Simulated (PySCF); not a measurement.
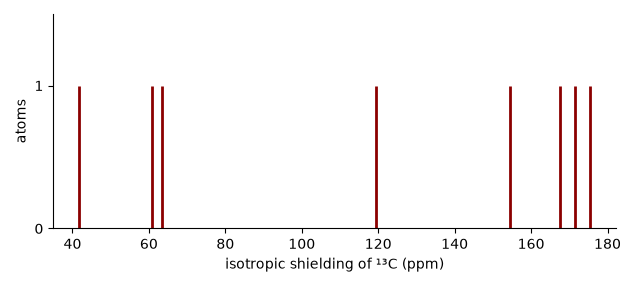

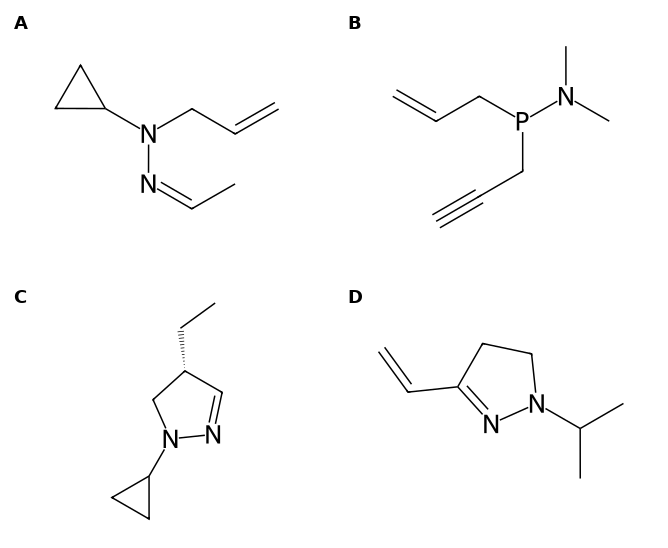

The sticks are computed shieldings of one of the molecules, for one fixed geometry (GFN2-xTB) with near-equal lines merged to their mean. Low shielding means a high chemical shift. Method: GIAO PBE0/pcSseg-1 NMR shielding, non-relativistic, gas phase (PySCF 2.14.0).

Question: Match the spectrum to a structure.

Answer: A, `C=CCN(/N=C\C)C1CC1`. Its 8 C atoms give lines at 41.6, 60.7, 63.4, 119.4, 154.5, 167.7, 171.4, 175.5 ppm.

The geometry is semi-empirical. Around P such bond lengths and angles can be off by a tenth of an ångström or more and by several degrees, and values that hang on the shape move with them.

Run times: 4 timed runs behind this (PBE0/pcSseg-1 NMR shielding; inputs of 24 atoms) took 2.6 to 3.1 min of wall time each, on one thread (processor not recorded).
